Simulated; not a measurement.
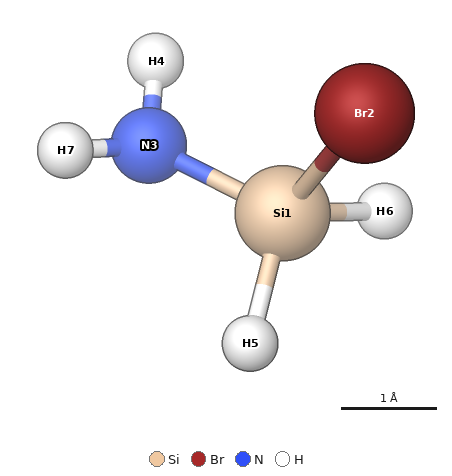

Figure 1. The input geometry (ball-and-stick view, seen at a tilt; atoms are numbered from 1 in the order of the input). Bond lengths as drawn: Br–Si 2.26 Å, H–N 1.02 Å, H–Si 1.49 Å and N–Si 1.72 Å.

# Nudged elastic band, with input and output: SiNH4Br

The run: nudged elastic band of SiNH4Br. Method and program: RKS r2SCAN/def2-SVP.

It belongs to a series of runs on one base structure; here: band between the two ends. Figures and captions count atoms from 1; the log counts them from 0 in places.

Input:
```yaml
crystal:
  periodic: [false, false, false]
  atoms:
    - { symbol: Si, position_ang: [0.146561, -0.082025, 0.610142] }
    - { symbol: Br, position_ang: [2.068343, -1.242042, 0.348941] }
    - { symbol: "N", position_ang: [-0.645398, 0.379298, -0.841268] }
    - { symbol: H, position_ang: [-1.091986, -0.330475, -1.415799] }
    - { symbol: H, position_ang: [0.517695, 1.149912, 1.351811] }
    - { symbol: H, position_ang: [-0.761357, -0.974421, 1.374881] }
    - { symbol: H, position_ang: [-0.233959, 1.099752, -1.428608] }
basis:
  gaussian: { orbitals: def2-SVP }
hamiltonian:
  xc: r2scan
neb:
  order_check: false
  images: 7
  f_tol: 0.03
  max_iterations: 60
  spring: { min: 2.0, max: 10.0 }
  final_atoms:
    - { symbol: Si, position_ang: [-0.33741689, 0.53789585, 0.94477658] }
    - { symbol: Br, position_ang: [1.11049013, -2.29438613, -1.32429001] }
    - { symbol: "N", position_ang: [-0.08525681, 0.38659592, -0.64569603] }
    - { symbol: H, position_ang: [0.47785507, -0.85692215, -1.07123333] }
    - { symbol: H, position_ang: [-0.88883313, 1.73539611, 1.63553193] }
    - { symbol: H, position_ang: [0.00155064, -0.61690376, 1.80031434] }
    - { symbol: H, position_ang: [-0.27849002, 1.10832316, -1.33930347] }
  initial_path:
    images:
      - { positions_ang: [[0.146561, -0.082025, 0.610142], [2.068343, -1.242042, 0.348941], [-0.645398, 0.379298, -0.841268], [-1.091986, -0.330475, -1.415799], [0.517695, 1.149912, 1.351811], [-0.761357, -0.974421, 1.374881], [-0.233959, 1.099752, -1.428608]] }
      - { positions_ang: [[0.06692148, -0.01677146, 0.6476402], [1.97377756, -1.30098617, 0.19282809], [-0.62773161, 0.36087365, -0.84446282], [-0.71999692, -0.35750854, -1.4076083], [0.55364289, 1.13884604, 1.39300653], [-0.81028166, -0.90334073, 1.43674983], [-0.43643274, 1.07888621, -1.41805354]] }
      - { positions_ang: [[-0.01271804, 0.04848208, 0.6851384], [1.87921212, -1.35993034, 0.03671518], [-0.61006522, 0.34244929, -0.84765763], [-0.34800783, -0.38454208, -1.39941759], [0.58959079, 1.12778009, 1.43420207], [-0.85920633, -0.83226046, 1.49861866], [-0.63890649, 1.05802042, -1.40749908]] }
      - { positions_ang: [[-0.09235756, 0.11373562, 0.72263661], [1.78464668, -1.4188745, -0.11939774], [-0.59239883, 0.32402494, -0.85085245], [0.02398125, -0.41157562, -1.39122689], [0.62553868, 1.11671413, 1.4753976], [-0.90813099, -0.76118019, 1.56048748], [-0.84138023, 1.03715462, -1.39694462]] }
      - { positions_ang: [[-0.17199708, 0.17898916, 0.76013481], [1.69008124, -1.47781867, -0.27551065], [-0.57473244, 0.30560058, -0.85404726], [0.39597033, -0.43860916, -1.38303618], [0.66148658, 1.10564817, 1.51659313], [-0.95705566, -0.69009992, 1.62235631], [-1.04385398, 1.01628883, -1.38639016]] }
      - { positions_ang: [[-0.21335203, 0.26871583, 0.80629525], [1.54518347, -1.68196054, -0.53770549], [-0.45236353, 0.32584942, -0.80195945], [0.41644152, -0.5431874, -1.30508547], [0.27390665, 1.26308516, 1.54632783], [-0.71740408, -0.67180088, 1.66684582], [-0.85251299, 1.03929741, -1.37461849]] }
      - { positions_ang: [[-0.25470698, 0.35844251, 0.85245569], [1.40028569, -1.8861024, -0.79990033], [-0.32999463, 0.34609825, -0.74987165], [0.4369127, -0.64776565, -1.22713476], [-0.11367327, 1.42052214, 1.57606253], [-0.47775251, -0.65350184, 1.71133532], [-0.661172, 1.062306, -1.36284682]] }
      - { positions_ang: [[-0.29606194, 0.44816918, 0.89861614], [1.25538791, -2.09024426, -1.06209517], [-0.20762572, 0.36634709, -0.69778384], [0.45738389, -0.7523439, -1.14918405], [-0.5012532, 1.57795912, 1.60579723], [-0.23810093, -0.6352028, 1.75582483], [-0.46983101, 1.08531458, -1.35107515]] }
      - { positions_ang: [[-0.33741689, 0.53789585, 0.94477658], [1.11049013, -2.29438613, -1.32429001], [-0.08525681, 0.38659592, -0.64569603], [0.47785507, -0.85692215, -1.07123333], [-0.88883313, 1.73539611, 1.63553193], [0.00155064, -0.61690376, 1.80031434], [-0.27849002, 1.10832316, -1.33930347]] }
```

Run as:
```bash
dft run input.yaml --threads 2 --pin off --max-ram 3072MiB --backend cpu --events-out ev --progress --plain --runs-dir out
```

Log:
```
Engine: dft, aarch64-unknown-linux-gnu
Functional definition: r2SCAN
  parameter k0 = 0.174
  parameter k1 = 0.065
  parameter a1 = 4.9479
  exchange = r2scan_x(k0 = k0, k1 = k1, a1 = a1)
  correlation = r2scan_c
945 factors; their error is unknown
mean field evaluation 1: about -79461.5155 eV, gradient 5.3e1 eV
mean field evaluation 2: about -79442.6004 eV, gradient 9.7e1 eV
mean field evaluation 4: about -79467.2270 eV, gradient 4.4e0 eV
mean field evaluation 8: about -79467.1617 eV, gradient 1.7e-1 eV
mean field evaluation 16: about -79467.1618 eV, gradient 1.2e-5 eV
mean field -79467.16177337 eV, -2920.3643303946 hartree, gradient 1.2e-5 eV, S^2 0.000000; 0 other end points of the search recorded, 0 dependent functions left out
the calculation of the forces begins
reference -79467.16178170 eV, -2920.3643307006 hartree; 30, 30 occupied and 54, 54 virtual orbitals, 945 factors
945 factors; their error is unknown
mean field evaluation 32: about -79464.2544 eV, gradient 1.0e-4 eV
mean field -79464.25441975 eV, -2920.2574871196 hartree, gradient 2.3e-6 eV, S^2 0.000000; 0 other end points of the search recorded, 0 dependent functions left out
[... from here on the field's lines of each further geometry are left out, up to the last ...]
NEB iter   1: max|band force component| = 5.953e0 eV/Å  barrier→ = 3.9472 eV  barrier← = 1.0399 eV  Δτ_max = 0.2000 Å  (241 SCF iters)
NEB iter   2: max|band force component| = 2.579e0 eV/Å  barrier→ = 3.1599 eV  barrier← = 0.2525 eV  Δτ_max = 0.1984 Å  (227 SCF iters)
NEB iter   3: max|band force component| = 3.643e0 eV/Å  barrier→ = 2.9734 eV  barrier← = 0.0660 eV  Δτ_max = 0.1000 Å  (201 SCF iters)
NEB iter   4: max|band force component| = 1.916e0 eV/Å  barrier→ = 2.9284 eV  barrier← = 0.0210 eV  Δτ_max = 0.1972 Å  (200 SCF iters)
NEB iter   5: max|band force component| = 2.064e0 eV/Å  barrier→ = 2.9178 eV  barrier← = 0.0105 eV  Δτ_max = 0.1971 Å  (203 SCF iters)
NEB iter   6: max|band force component| = 9.977e-1 eV/Å  barrier→ = 2.9188 eV  barrier← = 0.0114 eV  Δτ_max = 0.1964 Å  (202 SCF iters)
NEB iter   7: max|band force component| = 7.958e-1 eV/Å  barrier→ = 2.9232 eV  barrier← = 0.0159 eV  Δτ_max = 0.1972 Å  (208 SCF iters)
NEB iter   8: max|band force component| = 7.205e-1 eV/Å  barrier→ = 2.9208 eV  barrier← = 0.0135 eV  Δτ_max = 0.1966 Å  (210 SCF iters)
NEB iter   9: max|band force component| = 3.693e0 eV/Å  barrier→ = 2.9319 eV  barrier← = 0.0245 eV  Δτ_max = 0.0991 Å  (211 SCF iters)
NEB iter  10: max|band force component| = 5.281e-1 eV/Å  barrier→ = 2.9135 eV  barrier← = 0.0061 eV  Δτ_max = 0.0793 Å  (204 SCF iters)
NEB iter  11: max|band force component| = 4.510e-1 eV/Å  barrier→ = 2.9132 eV  barrier← = 0.0059 eV  CI = image 5  Δτ_max = 0.0849 Å  (203 SCF iters)
NEB iter  12: max|band force component| = 3.577e0 eV/Å  barrier→ = 2.9139 eV  barrier← = 0.0066 eV  CI = image 5  Δτ_max = 0.0349 Å  (203 SCF iters)
NEB iter  13: max|band force component| = 3.099e0 eV/Å  barrier→ = 2.9193 eV  barrier← = 0.0120 eV  CI = image 4  Δτ_max = 0.0663 Å  (197 SCF iters)
NEB iter  14: max|band force component| = 5.341e-1 eV/Å  barrier→ = 2.9128 eV  barrier← = 0.0055 eV  CI = image 6  Δτ_max = 0.0644 Å  (203 SCF iters)
NEB iter  15: max|band force component| = 1.112e-1 eV/Å  barrier→ = 2.9129 eV  barrier← = 0.0055 eV  CI = image 6  Δτ_max = 0.0230 Å  (198 SCF iters)
NEB iter  16: max|band force component| = 1.071e-1 eV/Å  barrier→ = 2.9129 eV  barrier← = 0.0055 eV  CI = image 6  Δτ_max = 0.0106 Å  (199 SCF iters)
NEB iter  17: max|band force component| = 1.158e-1 eV/Å  barrier→ = 2.9129 eV  barrier← = 0.0056 eV  CI = image 6  Δτ_max = 0.0053 Å  (178 SCF iters)
NEB iter  18: max|band force component| = 8.815e-2 eV/Å  barrier→ = 2.9129 eV  barrier← = 0.0056 eV  CI = image 6  Δτ_max = 0.0053 Å  (184 SCF iters)
NEB iter  19: max|band force component| = 8.611e-2 eV/Å  barrier→ = 2.9129 eV  barrier← = 0.0056 eV  CI = image 6  Δτ_max = 0.0053 Å  (184 SCF iters)
NEB iter  20: max|band force component| = 1.201e-1 eV/Å  barrier→ = 2.9129 eV  barrier← = 0.0056 eV  CI = image 6  Δτ_max = 0.0027 Å  (188 SCF iters)
NEB iter  21: max|band force component| = 3.222e-2 eV/Å  barrier→ = 2.9129 eV  barrier← = 0.0056 eV  CI = image 6  Δτ_max = 0.0053 Å  (163 SCF iters)
the calculation of the forces begins
reference -79464.25166744 eV, -2920.2573859739 hartree; 30, 30 occupied and 54, 54 virtual orbitals, 945 factors
945 factors; their error is unknown
mean field -79464.24886294 eV, -2920.2572829108 hartree, gradient 2.2e-5 eV, S^2 0.000000; 1 other end points of the search recorded, 0 dependent functions left out
the calculation of the forces begins
reference -79464.24887140 eV, -2920.2572832214 hartree; 30, 30 occupied and 54, 54 virtual orbitals, 945 factors
NEB iter  22: max|band force component| = 1.883e-2 eV/Å  barrier→ = 2.9129 eV  barrier← = 0.0056 eV  CI = image 6  Δτ_max = 0.0000 Å  (368 SCF iters)
```

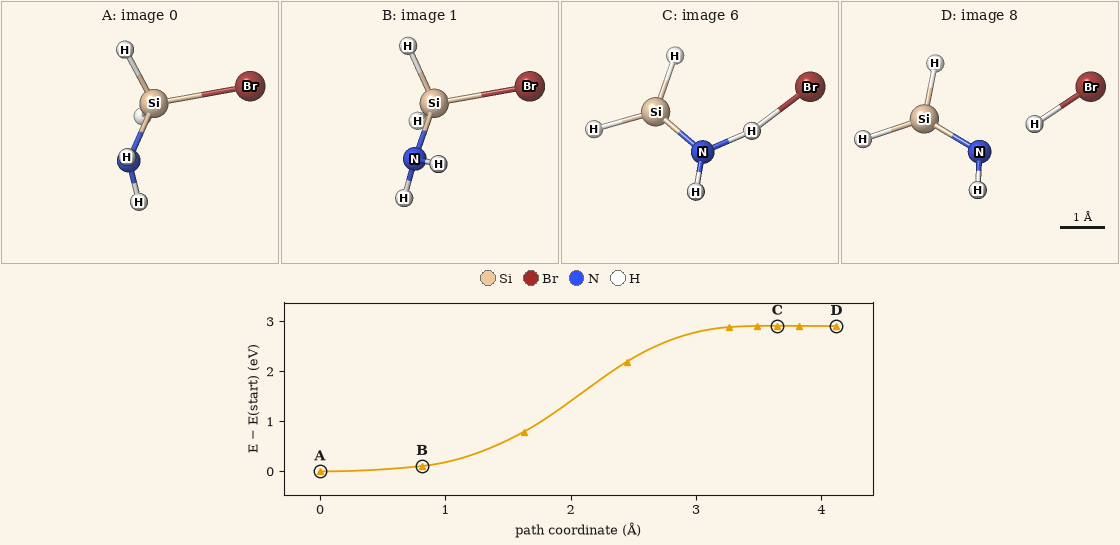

Figure 2. Images of the last band (counted from 0; ball-and-stick, seen at an oblique angle) above the energy along the path; the line is a cubic interpolation that uses the forces. The highest image is number 6, 2.913 eV above the start and 0.006 eV above the end (the climbing image); the end lies 2.907 eV above the start. The path is 4.12 Å long. The band converged in 22 iterations.

```
Total energy: -79464.24887140 eV, -2920.2572832214 hartree
Atom 0 at    -0.292464     0.453457     0.903905 Å, force    -0.001243     0.006076    -0.009710 eV/Å
Atom 1 at     1.157433    -2.225781    -1.046472 Å, force    -0.002076     0.001515    -0.000804 eV/Å
Atom 2 at    -0.165924     0.392855    -0.715493 Å, force    -0.004815     0.012785     0.011615 eV/Å
Atom 3 at     0.357126    -0.672517    -1.068631 Å, force     0.006137    -0.013053    -0.002204 eV/Å
Atom 4 at    -0.743545     1.665583     1.633088 Å, force    -0.000393    -0.003957    -0.000435 eV/Å
Atom 5 at     0.055559    -0.751839     1.673948 Å, force     0.001738    -0.001315     0.000836 eV/Å
Atom 6 at    -0.368285     1.138242    -1.380246 Å, force     0.000651    -0.002052     0.000702 eV/Å
Dipole moment:    -0.736049     1.447914     0.805729 e Å
this run last wrote the band of iteration 22 to [file]
```

The last band as extended XYZ (Å, eV, eV/Å):
```
7
Properties=species:S:1:pos:R:3:forces:R:3 image=0 energy=-79467.16177
Si    0.1466   -0.0820    0.6101    0.0023  -0.0028   0.0002
Br    2.0683   -1.2420    0.3489   -0.0006   0.0003   0.0009
N    -0.6454    0.3793   -0.8413   -0.0012   0.0027  -0.0076
H    -1.0920   -0.3305   -1.4158    0.0008   0.0013   0.0043
H     0.5177    1.1499    1.3518   -0.0006   0.0008  -0.0006
H    -0.7614   -0.9744    1.3749    0.0000  -0.0005  -0.0003
H    -0.2340    1.0998   -1.4286   -0.0007  -0.0019   0.0030
7
Properties=species:S:1:pos:R:3:forces:R:3 image=1 energy=-79467.05378
Si    0.1124   -0.0708    0.6329    0.0079  -0.0339  -0.0212
Br    1.8648   -1.4297    0.2275    0.1294   0.0970   0.1212
N    -0.6388    0.2975   -0.8676   -0.0454  -0.0029   0.0029
H    -0.5547   -0.3869   -1.6142   -0.1495   0.0010  -0.0328
H     0.4830    1.2213    1.2781    0.1258  -0.0630  -0.0221
H    -0.7021   -0.8701    1.5842   -0.1043  -0.0059  -0.0695
H    -0.5647    1.2387   -1.2408    0.0361   0.0078   0.0216
7
Properties=species:S:1:pos:R:3:forces:R:3 image=2 energy=-79466.36445
Si    0.0812    0.0032    0.6866    0.1641  -0.3204  -0.1393
Br    1.5604   -1.6595   -0.0581    0.3474   0.5198   0.6026
N    -0.5065    0.3104   -0.8843   -0.2272  -0.0716  -0.0638
H    -0.1393   -0.3738   -1.5396   -0.3281   0.1261  -0.3330
H     0.1190    1.3656    1.3530    0.6846  -0.2835  -0.1426
H    -0.4788   -0.8736    1.7388   -0.5352  -0.0150  -0.0707
H    -0.6361    1.2276   -1.2962   -0.1056   0.0446   0.1469
7
Properties=species:S:1:pos:R:3:forces:R:3 image=3 energy=-79464.97063
Si   -0.0181    0.1699    0.7699    0.4089  -0.4600  -0.1870
Br    1.3599   -1.9514   -0.4067    0.2410   0.4753   0.7725
N    -0.3657    0.3670   -0.8534   -0.2171  -0.0088  -0.1762
H     0.0624   -0.4266   -1.3561   -0.3402   0.2975  -0.4563
H    -0.2807    1.5078    1.4503    0.5577  -0.3016  -0.2155
H    -0.2067   -0.8858    1.7653   -0.4752  -0.1430   0.1955
H    -0.5512    1.2191   -1.3691   -0.1751   0.1407   0.0669
7
Properties=species:S:1:pos:R:3:forces:R:3 image=4 energy=-79464.27498
Si   -0.2262    0.3814    0.8752    0.0318  -0.0511  -0.0212
Br    1.2393   -2.1798   -0.8323    0.0399   0.0239   0.1135
N    -0.2511    0.3860   -0.7631   -0.0246  -0.0011  -0.0214
H     0.2340   -0.5591   -1.1326   -0.0510   0.0628  -0.0415
H    -0.5703    1.6418    1.5843    0.0669  -0.0187  -0.0262
H     0.0306   -0.8333    1.6561   -0.0361  -0.0436  -0.0061
H    -0.4563    1.1631   -1.3875   -0.0269   0.0278   0.0028
7
Properties=species:S:1:pos:R:3:forces:R:3 image=5 energy=-79464.25074
Si   -0.2762    0.4194    0.8936   -0.0006  -0.0059  -0.0054
Br    1.2068   -2.1931   -0.9623    0.0102  -0.0027   0.0256
N    -0.2035    0.3912   -0.7343   -0.0089   0.0029  -0.0010
H     0.3126   -0.6172   -1.0876   -0.0070   0.0117  -0.0099
H    -0.6812    1.6479    1.6222    0.0153  -0.0029  -0.0027
H     0.0470   -0.7984    1.6511   -0.0033  -0.0113  -0.0065
H    -0.4057    1.1502   -1.3827   -0.0056   0.0081  -0.0002
7
Properties=species:S:1:pos:R:3:forces:R:3 image=6 energy=-79464.24886
Si   -0.2925    0.4535    0.9039   -0.0012   0.0061  -0.0097
Br    1.1574   -2.2258   -1.0465   -0.0021   0.0015  -0.0008
N    -0.1659    0.3929   -0.7155   -0.0048   0.0128   0.0116
H     0.3571   -0.6725   -1.0686    0.0061  -0.0131  -0.0022
H    -0.7435    1.6656    1.6331   -0.0004  -0.0040  -0.0004
H     0.0556   -0.7518    1.6739    0.0017  -0.0013   0.0008
H    -0.3683    1.1382   -1.3802    0.0007  -0.0021   0.0007
7
Properties=species:S:1:pos:R:3:forces:R:3 image=7 energy=-79464.25166
Si   -0.3153    0.4869    0.9151    0.0081   0.0058   0.0037
Br    1.1313   -2.2503   -1.1440   -0.0022  -0.0040  -0.0104
N    -0.1296    0.3965   -0.6926   -0.0017   0.0031   0.0050
H     0.4115   -0.7448   -1.0598    0.0065  -0.0082  -0.0023
H    -0.8098    1.6838    1.6429   -0.0090   0.0005   0.0004
H     0.0382   -0.7037    1.7091   -0.0021   0.0047   0.0031
H    -0.3264    1.1315   -1.3707    0.0005  -0.0018   0.0004
7
Properties=species:S:1:pos:R:3:forces:R:3 image=8 energy=-79464.25442
Si   -0.3374    0.5379    0.9448   -0.0125  -0.0050   0.0060
Br    1.1105   -2.2944   -1.3243    0.0037  -0.0118  -0.0009
N    -0.0853    0.3866   -0.6457    0.0032   0.0029   0.0073
H     0.4779   -0.8569   -1.0712   -0.0043   0.0105   0.0023
H    -0.8888    1.7354    1.6355    0.0070  -0.0085  -0.0046
H     0.0016   -0.6169    1.8003    0.0032   0.0076  -0.0028
H    -0.2785    1.1083   -1.3393   -0.0003   0.0043  -0.0072
```

Results in brief:

- outcome: converged
- highest image above the start: 2.913 eV
- highest image above the end: 0.006 eV
- hardware: 2 threads of Arm Neoverse V1, 24 GiB of memory available, shared host
- wall time: 6 min (CPU time 12 min)
- peak memory: 0.14 GiB

Notes:

Whether the highest image is a saddle point, and of what order, was not checked.
